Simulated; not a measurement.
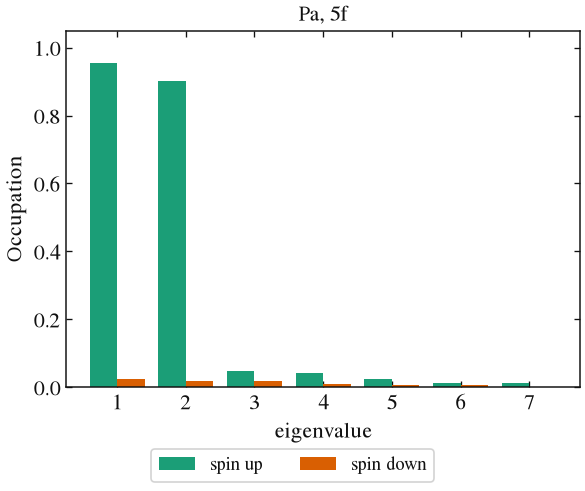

Eigenvalues of the local occupation matrix of the f shell (Löwdin-orthogonalised atomic projectors). System: PaF2, space group R-3m, 3 atoms in the cell, CdCl2 type. Level of theory: DFT PBE+U, scalar-relativistic, plane waves, PAW, Ueff = 3 eV on Pa f, spin-polarised, 4×4×4 k mesh, 420 eV cutoff, Gaussian smearing of 0.05 eV.

Counting eigenvalues over 0.6 as filled, Pa has 2 filled f states (f²), 2 up and 0 down; the eigenvalues sum to 2.1. The small eigenvalues come from mixing with neighbours' orbitals.

The structure was built from a prototype or by substitution, so it need not be a known phase. The k mesh is coarse for this system. Spin-orbit coupling is left out, which matters for Pa. Open shells can settle in several states, and this one need not be the lowest.

The PBE+U single point behind this (3 atoms in its input) took 59 s of wall time on 2 threads of Intel Xeon Platinum 8488C (Sapphire Rapids). The host was shared, and the program was a development build.
